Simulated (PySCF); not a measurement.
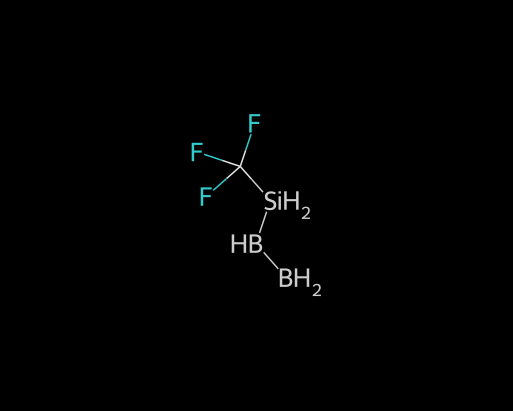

Figure drawn from computed geometries.

2D structure.

Question: Transcribe the drawing into SMILES.

Answer: BB[SiH2]C(F)(F)F

Question: Give the formula, hydrogens included.

Answer: CH5B2F3Si.

Cost: the TDDFT B3LYP/def2-SVPD run behind this (12 atoms in its input) took 47 s (wall time) on one thread of Arm Neoverse N1, with a peak memory of 0.8 GiB. The host was shared, so the time is rough.
